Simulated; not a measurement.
# SiH2OF (SMILES O[SiH]F) at 5 levels

We compute a comparison of 5 runs (U-r2SCAN/STO-3G, UB3LYP/STO-3G, UCAM-B3LYP/STO-3G, UBCCD(T)/STO-3G, UCCSDT(Q)/STO-3G) of SiH2OF. 

The results are computed with an electronic-structure code.

65 further runs of the same task are left out: 5 that didn't finish, 60 set aside as unsound or not needed.

## Step 1: Starting point

SiH2OF: 5 atoms, total charge 0, spin state doublet. SMILES: `O[SiH]F`. The Si2–O1 distance was set to 3.273 Å, away from the relaxed value. At this shape a bond of the SMILES string is far longer than usual.

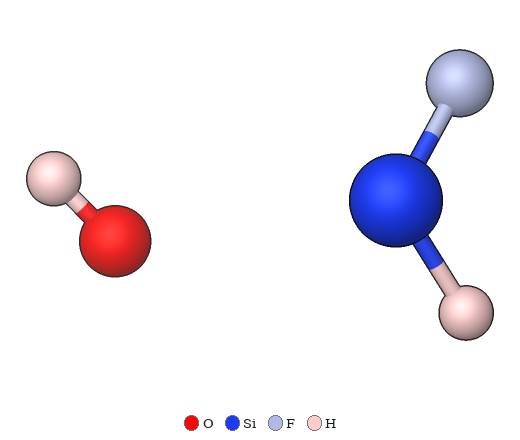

The structure, seen from a chosen angle (oxygen red, silicon blue, fluorine light blue, hydrogen pink).

## Step 2: The energy at U-r2SCAN/STO-3G (run 1)

molecule.yaml

```yaml
crystal:
  periodic: [false, false, false]
  atoms:
    - {symbol: O, position_ang: [-1.514311, -2.014914, -1.045710]}
    - {symbol: Si, position_ang: [0.283900, 0.245700, 0.493100]}
    - {symbol: F, position_ang: [0.207000, 1.646500, -0.283100]}
    - {symbol: H, position_ang: [-2.463611, -1.895414, -1.107410]}
    - {symbol: H, position_ang: [1.688800, -0.242600, 0.404400]}
basis:
  gaussian:
    orbitals: STO-3G
magnetization:
  spin_polarized: true
  initial_magnetization: 1
hamiltonian:
  xc: {name: r2SCAN}
accuracy: high
```

Run with:

```
$ dft run molecule.yaml --threads 1 --pin off --max-ram 2610MiB --events-out events.jsonl --progress --plain --runs-dir runs
```

What it wrote:

```text
Warning: RAYON_NUM_THREADS=1 ignored (pool sized by the plan → 1); use --threads N
Functional definition: r2SCAN
  name "r2SCAN"
  parameter k0 = 0.174
  parameter k1 = 0.065
  parameter a1 = 4.9479
  exchange = r2scan_x(k0 = k0, k1 = k1, a1 = a1)
  correlation = r2scan_c
347 factors; integrals over basis functions are off by at most 3.3e-8 eV
mean field evaluation 1: about -12496.1927 eV, gradient 2.1e1 eV
mean field evaluation 2: about -12168.1430 eV, gradient 7.1e1 eV
mean field evaluation 4: about -12500.0445 eV, gradient 1.4e1 eV
mean field evaluation 8: about -12499.9995 eV, gradient 1.4e1 eV
mean field evaluation 16: about -12507.7092 eV, gradient 1.6e-2 eV
mean field evaluation 32: about -12507.6981 eV, gradient 9.8e-2 eV
mean field -12507.70998655 eV, -459.6498639753 hartree, gradient 2.1e-8 eV, S^2 0.753652; 4 other end points of the search recorded, 0 dependent functions left out
reference -12507.70998739 eV, -459.6498640062 hartree; 17, 16 occupied and 4, 5 virtual orbitals, 347 factors
Total energy: -12507.70998739 eV, -459.6498640062 hartree
```

Run time: 23 s. Hardware: 1 thread of Arm Neoverse V1, shared host; peak memory 0.24 GiB.

## Step 3: A single-point energy at UB3LYP/STO-3G (run 2)

run.yaml

```yaml
basis:
  gaussian:
    orbitals: STO-3G
crystal:
  periodic: [false, false, false]
  atoms:
    - {symbol: O, position_ang: [-1.514311, -2.014914, -1.045710]}
    - {symbol: Si, position_ang: [0.283900, 0.245700, 0.493100]}
    - {symbol: F, position_ang: [0.207000, 1.646500, -0.283100]}
    - {symbol: H, position_ang: [-2.463611, -1.895414, -1.107410]}
    - {symbol: H, position_ang: [1.688800, -0.242600, 0.404400]}
magnetization:
  spin_polarized: true
  initial_magnetization: 1
hamiltonian:
  xc: {name: B3LYP}
accuracy: high
```

Run with:

```
$ dft run run.yaml --threads 1 --pin off --max-ram 2610MiB --events-out events.jsonl --progress --plain --runs-dir runs
```

What it wrote:

```text
Warning: RAYON_NUM_THREADS=1 ignored (pool sized by the plan → 1); use --threads N
Functional definition: B3LYP
  name "B3LYP"
  parameter a0 = 0.2
  parameter ax = 0.72
  parameter ac = 0.81
  exchange = (1 - a0 - ax)*slater_x + ax*b88_x + a0*exact_x
  correlation = (1 - ac)*vwn_rpa_c + ac*lyp_c
347 factors; integrals over basis functions are off by at most 3.3e-8 eV
mean field evaluation 1: about -12497.4038 eV, gradient 2.2e1 eV
mean field evaluation 2: about -12170.3961 eV, gradient 7.3e1 eV
mean field evaluation 4: about -12500.6243 eV, gradient 1.3e1 eV
mean field evaluation 8: about -12500.6132 eV, gradient 1.3e1 eV
mean field evaluation 16: about -12509.5259 eV, gradient 1.3e-2 eV
mean field evaluation 32: about -12509.3444 eV, gradient 1.4e0 eV
mean field -12509.52594416 eV, -459.7165991865 hartree, gradient 3.0e-8 eV, S^2 0.752163; 4 other end points of the search recorded, 0 dependent functions left out
reference -12509.52597240 eV, -459.7166002245 hartree; 17, 16 occupied and 4, 5 virtual orbitals, 347 factors
Total energy: -12509.52597240 eV, -459.7166002245 hartree
```

It took 4.2 s on 1 thread of Arm Neoverse V1, shared host; peak memory 0.13 GiB.

## Step 4: A single-point energy at UCAM-B3LYP/STO-3G (run 3)

job.yaml

```yaml
basis:
  gaussian:
    orbitals: STO-3G
crystal:
  periodic: [false, false, false]
  atoms:
    - {symbol: O, position_ang: [-1.514311, -2.014914, -1.045710]}
    - {symbol: Si, position_ang: [0.283900, 0.245700, 0.493100]}
    - {symbol: F, position_ang: [0.207000, 1.646500, -0.283100]}
    - {symbol: H, position_ang: [-2.463611, -1.895414, -1.107410]}
    - {symbol: H, position_ang: [1.688800, -0.242600, 0.404400]}
magnetization:
  spin_polarized: true
  initial_magnetization: 1
hamiltonian:
  xc: {name: CAM-B3LYP}
accuracy: high
```

Run with:

```
$ dft run job.yaml --threads 1 --pin off --max-ram 2610MiB --events-out events.jsonl --progress --plain --runs-dir runs
```

What it wrote:

```text
Warning: RAYON_NUM_THREADS=1 ignored (pool sized by the plan → 1); use --threads N
Functional definition: CAM-B3LYP
  name "CAM-B3LYP"
  parameter alpha = 0.19
  parameter beta = 0.46
  parameter omega = 0.33/bohr
[... 1 set-up line as earlier in the session ...]
  exchange = (1 - alpha - beta)*b88_x + beta*b88_x_sr(omega) + alpha*exact_x + beta*exact_x_lr(omega)
  correlation = (1 - ac)*vwn5_c + ac*lyp_c
347 factors; integrals over basis functions are off by at most 3.3e-8 eV
161 factors; integrals over basis functions are off by at most 1.0e-9 eV
mean field evaluation 1: about -12494.5278 eV, gradient 2.3e1 eV
mean field evaluation 2: about -12369.0483 eV, gradient 5.9e1 eV
mean field evaluation 4: about -12497.4382 eV, gradient 1.5e1 eV
mean field evaluation 8: about -12499.7783 eV, gradient 1.3e1 eV
mean field evaluation 16: about -12507.1693 eV, gradient 7.4e-3 eV
mean field evaluation 32: about -12507.1525 eV, gradient 1.6e-1 eV
mean field -12507.16933387 eV, -459.6299953558 hartree, gradient 8.6e-8 eV, S^2 0.751639; 4 other end points of the search recorded, 0 dependent functions left out
reference -12507.16934763 eV, -459.6299958614 hartree; 17, 16 occupied and 4, 5 virtual orbitals, 347 factors
Total energy: -12507.16934763 eV, -459.6299958614 hartree
```

It took 5.7 s on 1 thread of Arm Neoverse V1, shared host; peak memory 0.14 GiB.

Run 4 isn't shown in full; the table further down has it.

## Step 5: The energy at UCCSDT(Q)/STO-3G (run 5)

input.yaml

```yaml
basis:
  gaussian:
    orbitals: STO-3G
crystal:
  periodic: [false, false, false]
  atoms:
    - symbol: O
      position_ang: [-1.514311, -2.014914, -1.045710]
    - symbol: Si
      position_ang: [0.283900, 0.245700, 0.493100]
    - symbol: F
      position_ang: [0.207000, 1.646500, -0.283100]
    - symbol: H
      position_ang: [-2.463611, -1.895414, -1.107410]
    - symbol: H
      position_ang: [1.688800, -0.242600, 0.404400]
accuracy: high
magnetization:
  spin_polarized: true
  initial_magnetization: 1
scf:
  omitted_lower_state_checks: [cluster_reference, increment]
correlation:
  method: ccsdt_q
  frozen_orbitals: {F: 1, H: 0, O: 1, Si: 5}
```

Run with:

```
$ dft run input.yaml --threads 1 --pin off --max-ram 2610MiB --events-out events.jsonl --progress --plain --runs-dir runs
```

What it wrote:

```text
Warning: RAYON_NUM_THREADS=1 ignored (pool sized by the plan → 1); use --threads N
[... 16 lines left out ...]
7 core orbitals not correlated: weight in the atoms' cores, before any rotation towards them, 1.000 or more for the frozen orbitals, at most 0.000 for the correlated occupied ones
[... 112 lines left out ...]
Total energy: -12479.73564794 eV, -458.6218259931 hartree
Checks for a lower state left out: cluster_reference, increment
```

Wall time 4.5 s (1 thread of Arm Neoverse V1, shared host); peak memory 0.13 GiB.

## Step 6: Overview of the runs

```tsv
run	level	frozen core orbitals	energy (Eh)	⟨S²⟩	wall time
1	U-r2SCAN/STO-3G	–	-459.649864	0.754	23 s
2	UB3LYP/STO-3G	–	-459.716600	0.752	4.2 s
3	UCAM-B3LYP/STO-3G	–	-459.629996	0.752	5.7 s
4	UBCCD(T)/STO-3G	7	-458.620962	0.776	1.2 s
5	UCCSDT(Q)/STO-3G	7	-458.621826	0.776	4.5 s
```

## Step 7: What came out

```
                                          quantity          value
                               run 5: total energy  -458.62183 Eh
run 5: correlation energy (7 core orbitals frozen)      -97.8 mEh
          run 5: ⟨S²⟩ of the reference determinant          0.776
                              run 5: T1 diagnostic          0.025
```

In words: Totals of different functionals can't be ranked against each other. In runs 1, 2, 3, 4, 5 the basis is minimal, so the values are rough. All runs together took 38 s, the longest 23 s.
